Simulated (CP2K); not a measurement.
# B2O2 (diboron dioxide): levels of theory compared

We compute a comparison of 4 runs (Pade/SZV-MOLOPT-SR-GTH, PBE/TZV2P-MOLOPT-PBE-GTH, PBE0/TZV2P-MOLOPT-PBE0-GTH, revPBE-D3(BJ)/TZV2P-MOLOPT-PBE-GTH) of B2O2 (diboron dioxide). 

The results are computed with CP2K 2026.2.

### 1 Starting point

B2O2 has 4 atoms, charge 0, and is taken as a singlet. As SMILES, `O=BB=O`. The coordinates come from a PBE0-D4/def2-TZVP relaxation.

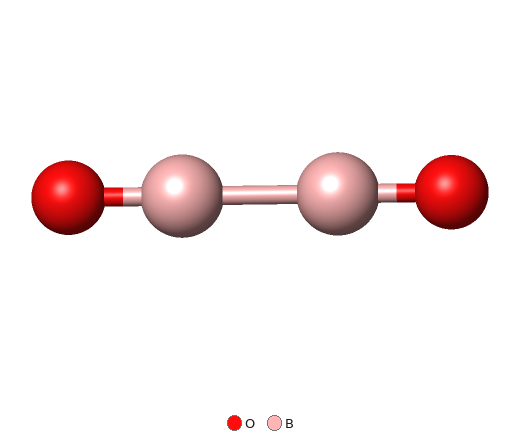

Viewed from a chosen angle; oxygen red, boron pink.

### 2 A single-point energy at Pade/SZV-MOLOPT-SR-GTH (core potential) (run 1)

mol.inp reads:

```
&GLOBAL
  PROJECT_NAME mol
  RUN_TYPE ENERGY
  PRINT_LEVEL MEDIUM
&END GLOBAL
&FORCE_EVAL
  METHOD Quickstep
  &DFT
    BASIS_SET_FILE_NAME BASIS_MOLOPT
    POTENTIAL_FILE_NAME GTH_POTENTIALS
    &QS
      METHOD GPW
      EPS_DEFAULT 1.0E-10
    &END QS
    &MGRID
      CUTOFF 400
      REL_CUTOFF 50
      NGRIDS 4
    &END MGRID
    &POISSON
      PERIODIC NONE
      POISSON_SOLVER WAVELET
    &END POISSON
    &SCF
      SCF_GUESS ATOMIC
      EPS_SCF 1.0E-06
      MAX_SCF 150
      ADDED_MOS 5
      &DIAGONALIZATION
        ALGORITHM STANDARD
      &END DIAGONALIZATION
      &MIXING
        METHOD PULAY_MIXING
        ALPHA 0.3
        NBUFFER 8
      &END MIXING
    &END SCF
    &XC
      &XC_FUNCTIONAL PADE
      &END XC_FUNCTIONAL
    &END XC
    &PRINT
      &MOMENTS
        PERIODIC F
        REFERENCE COM
        MAX_MOMENT 1
      &END MOMENTS
      &MO ON
        ENERGIES T
        OCCUPATION_NUMBERS T
        NDIGITS 6
        &EACH
          QS_SCF 0
        &END EACH
        ADD_LAST NUMERIC
      &END MO
      &HIRSHFELD OFF
      &END HIRSHFELD
    &END PRINT
  &END DFT
  &SUBSYS
    &CELL
      ABC 13.6 13.6 13.6
      PERIODIC NONE
    &END CELL
    &COORD
      O     -0.743090     0.459760     1.817650
      B     -0.302300     0.187070     0.739120
      B      0.302150    -0.186920    -0.739220
      O      0.743230    -0.459920    -1.817550
    &END COORD
    &TOPOLOGY
      &CENTER_COORDINATES
      &END CENTER_COORDINATES
    &END TOPOLOGY
    &KIND O
      BASIS_SET SZV-MOLOPT-SR-GTH-q6
      POTENTIAL GTH-PADE-q6
    &END KIND
    &KIND B
      BASIS_SET SZV-MOLOPT-SR-GTH-q3
      POTENTIAL GTH-PADE-q3
    &END KIND
  &END SUBSYS
&END FORCE_EVAL
```

Started as:

```
$ OMP_NUM_THREADS=1 cp2k.psmp mol.inp > mol.out
```

Output:

```text
CP2K| version string:                                       CP2K version 2026.2
[...]
 GLOBAL| Method name                                                        CP2K
[...]
 GLOBAL| Run type                                                         ENERGY
[...]
 DFT| Spin restricted Kohn-Sham (RKS) calculation                            RKS
 DFT| Multiplicity                                                             1
[...]
 DFT| Charge                                                                   0
[...]
 FUNCTIONAL| PADE:
 QS| Method:                                                                 GPW
[...]
 QS| Density cutoff [a.u.]:                                                200.0
[...]
 QS| Relative density cutoff [a.u.]:                                        25.0
[...]
                             - Atoms:                                          4
[...]
                             - Spherical basis functions:                     16
[...]
 Number of electrons:                                                         18
[...]
     1 NoMix/Diag. 0.30E+00    3.1     1.58687699       -37.1551113537 -3.72E+01
[...]
    14 Pulay/Diag. 0.30E+00    2.8     0.00000051       -37.5279886602  1.33E-05
  *** SCF run converged in    14 steps ***
[...]
  Overlap energy of the core charge distribution:               0.00009694509922
  Self energy of the core charge distribution:                -93.72556847869309
  Core Hamiltonian energy:                                     26.84269372328885
  Hartree energy:                                              38.07077439290406
  Exchange-correlation energy:                                 -8.71598524282127
  Total energy:                                               -37.52798866022224
[...]
                     Mulliken Population Analysis
 #  Atom  Element  Kind  Atomic population                           Net charge
       1     O        1          6.475024                             -0.475024
       2     B        2          2.524976                              0.475024
       3     B        2          2.524976                              0.475024
       4     O        1          6.475025                             -0.475025
 # Total charge                             18.000000                  0.000000
[...]
  Dipole moment [Debye]
    X= -0.5955522E-03 Y=  0.6360458E-03 Z= -0.4065633E-03  Total=      0.0009615
 ENERGY| Total FORCE_EVAL ( QS ) energy [hartree]            -37.527988660222242
[...]
```

Wall time 43 s (1 thread of Arm Neoverse V2, shared host); peak memory 3.3 GiB.

### 3 The energy at PBE/TZV2P-MOLOPT-PBE-GTH (core potential) (run 2)

molecule.xyz reads:

```xyz
4

O     -0.743090     0.459760     1.817650
B     -0.302300     0.187070     0.739120
B      0.302150    -0.186920    -0.739220
O      0.743230    -0.459920    -1.817550
```

run.inp reads:

```
&GLOBAL
   PROJECT run
   RUN_TYPE ENERGY
   PRINT_LEVEL MEDIUM
&END GLOBAL

&FORCE_EVAL
   METHOD QS
   &DFT
      BASIS_SET_FILE_NAME BASIS_MOLOPT_UZH
      POTENTIAL_FILE_NAME POTENTIAL_UZH
      CHARGE 0
      MULTIPLICITY 1
      &QS
         METHOD GPW
         EPS_DEFAULT 1.0E-10
      &END QS
      # plane-wave cutoff in Ry
      &MGRID
         CUTOFF 400
         REL_CUTOFF 50
         NGRIDS 4
      &END MGRID
      &POISSON
         PERIODIC NONE
         POISSON_SOLVER WAVELET
      &END POISSON
      &SCF
         SCF_GUESS ATOMIC
         EPS_SCF 1.0E-06
         MAX_SCF 80
         ADDED_MOS 10
         &DIAGONALIZATION
            ALGORITHM STANDARD
         &END DIAGONALIZATION
         &MIXING
            METHOD DIRECT_P_MIXING
            ALPHA 0.4
         &END MIXING
      &END SCF
      &XC
         &XC_FUNCTIONAL PBE
         &END XC_FUNCTIONAL
      &END XC
      &PRINT
         &MOMENTS
            PERIODIC F
            REFERENCE COM
            MAX_MOMENT 1
         &END MOMENTS
         &MO ON
            ENERGIES T
            OCCUPATION_NUMBERS T
            NDIGITS 6
            &EACH
               QS_SCF 0
            &END EACH
            ADD_LAST NUMERIC
         &END MO
         &HIRSHFELD OFF
         &END HIRSHFELD
      &END PRINT
   &END DFT
   # atoms, cell and kinds
   &SUBSYS
      # box in angstrom
      &CELL
         ABC [angstrom] 13.6 13.6 13.6
         PERIODIC NONE
      &END CELL
      &TOPOLOGY
         COORD_FILE_NAME molecule.xyz
         COORD_FILE_FORMAT XYZ
         &CENTER_COORDINATES
         &END CENTER_COORDINATES
      &END TOPOLOGY
      &KIND O
         BASIS_SET TZV2P-MOLOPT-PBE-GTH-q6
         POTENTIAL GTH-PBE-q6
      &END KIND
      &KIND B
         BASIS_SET TZV2P-MOLOPT-PBE-GTH-q3
         POTENTIAL GTH-PBE-q3
      &END KIND
   &END SUBSYS
&END FORCE_EVAL
```

Started as:

```
$ OMP_NUM_THREADS=1 cp2k.psmp -i run.inp > run.out 2>&1
```

Output:

```text
CP2K| version string:                                       CP2K version 2026.2
[...]
 GLOBAL| Method name                                                        CP2K
[...]
 GLOBAL| Run type                                                         ENERGY
[...]
 DFT| Spin restricted Kohn-Sham (RKS) calculation                            RKS
 DFT| Multiplicity                                                             1
[...]
 DFT| Charge                                                                   0
[...]
 FUNCTIONAL| PBE:
 QS| Method:                                                                 GPW
[...]
 QS| Density cutoff [a.u.]:                                                200.0
[...]
 QS| Relative density cutoff [a.u.]:                                        25.0
[...]
                             - Atoms:                                          4
[...]
                             - Spherical basis functions:                    116
[...]
 Number of electrons:                                                         18
[...]
     1 P_Mix/Diag. 0.40E+00    5.2     1.24212910       -37.2583311041 -3.73E+01
[...]
    15 DIIS/Diag.  0.96E-06    4.6     0.00000044       -37.7515848819 -6.67E-12
  *** SCF run converged in    15 steps ***
[...]
  Overlap energy of the core charge distribution:               0.00005118154986
  Self energy of the core charge distribution:                -95.19214069615569
  Core Hamiltonian energy:                                     27.59341926090094
  Hartree energy:                                              38.87429723709663
  Exchange-correlation energy:                                 -9.02721186529509
  Total energy:                                               -37.75158488190333
[...]
                     Mulliken Population Analysis
 #  Atom  Element  Kind  Atomic population                           Net charge
       1     O        1          6.500513                             -0.500513
       2     B        2          2.499488                              0.500512
       3     B        2          2.499487                              0.500513
       4     O        1          6.500512                             -0.500512
 # Total charge                             18.000000                 -0.000000
[...]
  Dipole moment [Debye]
    X= -0.5681138E-03 Y=  0.6077786E-03 Z= -0.3950250E-03  Total=      0.0009210
 ENERGY| Total FORCE_EVAL ( QS ) energy [hartree]            -37.751584881903334
[...]
```

It took 71 s on 1 thread of Arm Neoverse V2, shared host; peak memory 1.9 GiB.

Run 3 isn't shown in full; the table further down has it.

### 4 The energy at revPBE-D3(BJ)/TZV2P-MOLOPT-PBE-GTH (core potential) (run 4)

run.inp, as its differences from that of step 3:

```diff
@@ -1,3 +1,3 @@
 &GLOBAL
-   PROJECT run
+   PROJECT_NAME run
    RUN_TYPE ENERGY
@@ -13,2 +13,3 @@
       MULTIPLICITY 1
+      # Quickstep
       &QS
@@ -27,2 +28,3 @@
       &END POISSON
+      # SCF settings
       &SCF
@@ -36,10 +38,25 @@
          &MIXING
-            METHOD DIRECT_P_MIXING
+            METHOD BROYDEN_MIXING
             ALPHA 0.4
+            NBUFFER 4
          &END MIXING
       &END SCF
+      # exchange and correlation
       &XC
-         &XC_FUNCTIONAL PBE
+         &XC_FUNCTIONAL
+            &PBE
+               PARAMETRIZATION REVPBE
+            &END PBE
          &END XC_FUNCTIONAL
+         &VDW_POTENTIAL
+            POTENTIAL_TYPE PAIR_POTENTIAL
+            &PAIR_POTENTIAL
+               TYPE DFTD3(BJ)
+               PARAMETER_FILE_NAME dftd3.dat
+               REFERENCE_FUNCTIONAL revPBE
+               R_CUTOFF 15
+            &END PAIR_POTENTIAL
+         &END VDW_POTENTIAL
       &END XC
+      # extra output
       &PRINT
@@ -65,3 +82,2 @@
    &SUBSYS
-      # box in angstrom
       &CELL
@@ -70,5 +86,9 @@
       &END CELL
+      &COORD
+         O     -0.743090     0.459760     1.817650
+         B     -0.302300     0.187070     0.739120
+         B      0.302150    -0.186920    -0.739220
+         O      0.743230    -0.459920    -1.817550
+      &END COORD
       &TOPOLOGY
-         COORD_FILE_NAME molecule.xyz
-         COORD_FILE_FORMAT XYZ
          &CENTER_COORDINATES
```

Started as:

```
$ OMP_NUM_THREADS=1 cp2k.psmp -i run.inp > run.out 2>&1
```

Output:

```text
CP2K| version string:                                       CP2K version 2026.2
[...]
 GLOBAL| Method name                                                        CP2K
[...]
 GLOBAL| Run type                                                         ENERGY
[...]
 DFT| Spin restricted Kohn-Sham (RKS) calculation                            RKS
 DFT| Multiplicity                                                             1
[...]
 DFT| Charge                                                                   0
[...]
 FUNCTIONAL| PBE:
[...]
 QS| Method:                                                                 GPW
[...]
 QS| Density cutoff [a.u.]:                                                200.0
[...]
 QS| Relative density cutoff [a.u.]:                                        25.0
[...]
                             - Atoms:                                          4
[...]
                             - Spherical basis functions:                    116
[...]
 Number of electrons:                                                         18
[...]
     1 NoMix/Diag. 0.40E+00    5.2     1.24124735       -37.3062080255 -3.73E+01
[...]
    26 Broy./Diag. 0.40E+00    5.2     0.00000070       -37.8033231108 -7.43E-06
  *** SCF run converged in    26 steps ***
[...]
  Overlap energy of the core charge distribution:               0.00005118154986
  Self energy of the core charge distribution:                -95.19214069615569
  Core Hamiltonian energy:                                     27.63415015440460
  Hartree energy:                                              38.84454891833091
  Exchange-correlation energy:                                 -9.08455518811748
  Dispersion energy:                                           -0.00537748086022
  Total energy:                                               -37.80332311084802
[...]
                     Mulliken Population Analysis
 #  Atom  Element  Kind  Atomic population                           Net charge
       1     O        1          6.472132                             -0.472132
       2     B        2          2.527869                              0.472131
       3     B        2          2.527868                              0.472132
       4     O        1          6.472131                             -0.472131
 # Total charge                             18.000000                  0.000000
[...]
  Dipole moment [Debye]
    X= -0.5643451E-03 Y=  0.6042130E-03 Z= -0.3953206E-03  Total=      0.0009164
 ENERGY| Total FORCE_EVAL ( QS ) energy [hartree]            -37.803323110848019
[...]
```

Wall time 2.3 min (1 thread of Arm Neoverse V2, shared host); peak memory 3 GiB.

### 5 The series

| run | level | core potential | iteration cap | energy (Eh) | dipole moment (D) | HOMO energy (eV) | LUMO energy (eV) | wall time |
| --- | --- | --- | --- | --- | --- | --- | --- | --- |
| 1 | Pade/SZV-MOLOPT-SR-GTH (core potential) | GTH-PADE | 150 | -37.527989 | 0.00 | -10.67 | -3.61 | 43 s |
| 2 | PBE/TZV2P-MOLOPT-PBE-GTH (core potential) | GTH-PBE | 80 | -37.751585 | 0.00 | -9.46 | -3.34 | 71 s |
| 3 | PBE0/TZV2P-MOLOPT-PBE0-GTH (core potential) | GTH-PBE0 | 30 | -37.708440 | 0.00 | -10.97 | -2.45 | 4 min |
| 4 | revPBE-D3(BJ)/TZV2P-MOLOPT-PBE-GTH (core potential) | GTH-PBE | 80 | -37.803323 | 0.00 | -9.39 | -3.27 | 2.3 min |

### 6 Summary of results

```
                quantity          value
     run 4: total energy   -37.80332 Eh
    run 4: dipole moment         0.00 D
      run 4: HOMO energy       -9.39 eV
      run 4: LUMO energy       -3.27 eV
    run 4: HOMO–LUMO gap        6.12 eV
run 4: dispersion energy  -14.12 kJ/mol
```

The HOMO–LUMO gap runs from 6.12 eV (PBE/TZV2P-MOLOPT-PBE-GTH) to 8.52 eV (PBE0/TZV2P-MOLOPT-PBE0-GTH). The two ends differ in method and basis. Totals of different functionals can't be ranked against each other. In run 1 the basis is minimal, so the values are rough. All runs together took 8.2 min, the longest 4 min.
